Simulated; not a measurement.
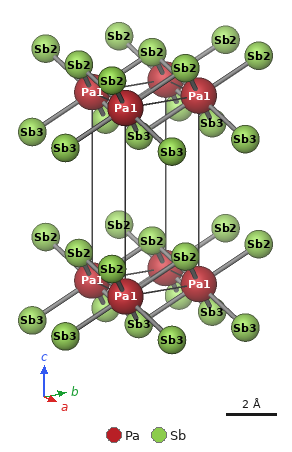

This is the input geometry for a relaxation of a crystal of PaSb2 (built on the CdI2 type) (coarse preliminary run). Style: ball-and-stick. Shown: the cell of the calculation, slightly off an axis.

Case: volume 44.235 Å^3/atom.

Level of theory: DFT PBEsol, scalar-relativistic, plane waves, PAW.

Input
```yaml
crystal:
  lattice:
    - [4.4412241698, 0.0, 0.0]
    - [-2.2206120849, 3.8462129549, 0.0]
    - [0.0, 0.0, 7.7687660431]
  atoms:
    - { symbol: Pa, position: [0.0, 0.0, 0.0], spin: 0.23 }
    - { symbol: Sb, position: [0.3333333333, 0.6666666667, 0.1961745345] }
    - { symbol: Sb, position: [0.6666666667, 0.3333333333, 0.8038254655] }
basis:
  ecutwfc: 420
  ecutrho_ratio: 4
kpoints:
  mp_grid: { grid: [6, 6, 4] }
hamiltonian:
  xc: pbesol
scf:
  occupations: { method: gaussian, width: 0.05 }
output:
  forces: true
  stress: true
  eigenvalues: true
  populations: true
magnetization:
  spin_polarized: true
relax:
  f_tol: 0.01
  max_steps: 40
  cell: { stress_tol: 0.1, fix: [volume] }
```

> What does the optimiser find from here?

The energy falls by 2.8 meV per atom in 4 accepted moves (5 points after the start). The largest force component goes from 0.18 to 0.001 eV/Å. The pressure goes from 0.44 to −0.59 GPa. The SCF was repeated once at an unchanged geometry on a basis and grid sized afresh for the cell, which shifted the energy by less than 0.05 meV per atom at most. The largest moves relative to the cell, 0.033 Å, are those of Sb2 and Sb3. Sb2 goes along +c. Pa stays in place. The drawn cell changes at constant volume: a = b 4.441 → 4.480 Å (+0.9 %), c 7.769 → 7.634 Å (−1.7 %). Some distances before and after: Pa1–Sb2 2.983 → 3.005 Å. The space group stays P-3m1 (No. 164).

Step by step:

```tsv
step	E − E(0), meV/atom	largest force component, eV/Å	pressure, GPa	note
0	0.00	0.1793	0.44	
1	-0.66	0.1620	-1.18	
2	-2.52	0.0010	-0.43	
3	-2.63	0.0024	-0.48	
4	-2.79	0.0010	-0.59	
5	-2.78	0.0010	-0.59	same geometry, new basis
```

The structure at the end:

```
CELL_PARAMETERS angstrom
4.48017 0.00000 0.00000
-2.24008 3.87994 0.00000
0.00000 0.00000 7.63429
ATOMIC_POSITIONS crystal
Pa 0.00000 0.00000 0.00000
Sb 0.33333 0.66667 0.20045
Sb 0.66667 0.33333 0.79955
```

After the run, drawn alike:

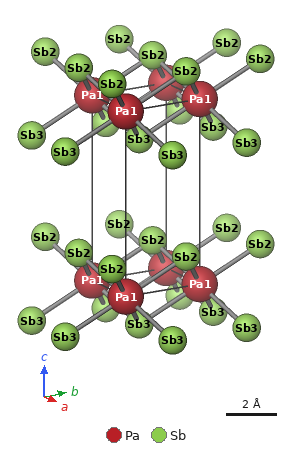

Time and hardware: a run of the PBEsol fixed-volume relaxation behind this (3 atoms in its input) took 16 s (wall time) on 4 threads of Arm Neoverse V2, with a peak memory of 0.61 GiB. Launch command: `dft run input.yaml --threads 4 --pin off --max-ram 4096MiB --backend cpu --events-out ev --progress --plain --runs-dir out`. The host was shared, and the program was a development build.
